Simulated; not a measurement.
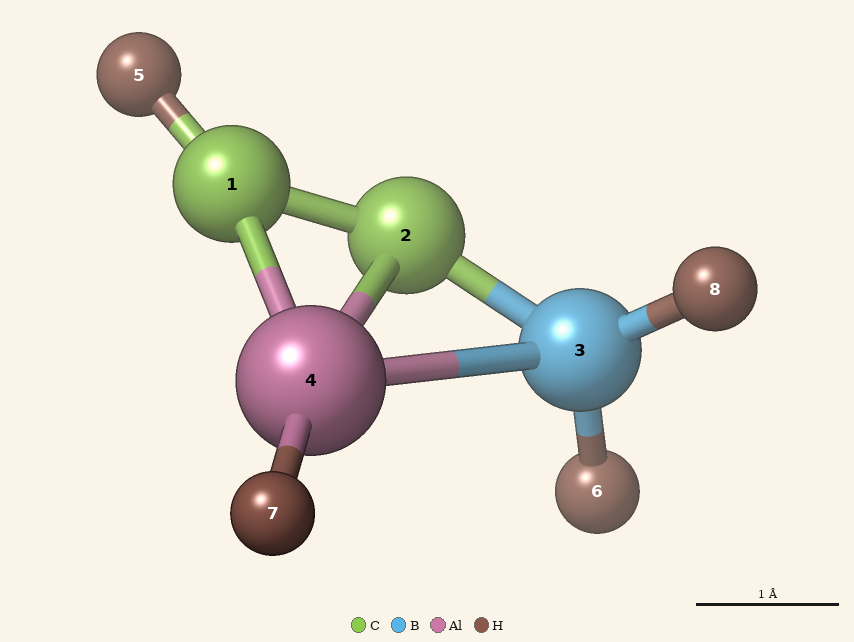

Orthographic view. Distant atoms are faded towards the background colour. The geometry was computed by an optimisation with PBE-D4/def2-SVP. No frequency run is at hand to confirm it as a minimum.

Write a Z-matrix (Å, degrees) in the order of the atom numbers, with these reference atoms: 2 to 1; 3 to 2, 1; 4 to 1, 2, 3; 5 to 1, 2, 3; 6 to 3, 2, 1; 7 to 4, 1, 5; 8 to 3, 6, 2.

```
C  
C    1   1.347
B    2   1.477   1   153.3
Al   1   1.894   2    72.7   3    -0.1
H    1   1.101   2   128.9   3   179.9
H    3   1.222   2   119.6   1    95.1
H    4   1.575   1   150.0   5    -1.9
H    3   1.222   6   119.9   2  -169.5
```

The calculation behind this (8 atoms in its input) took 36 s of wall time on 2 threads of Arm Neoverse V2. The host was shared, so the time is rough. The program was a development build.
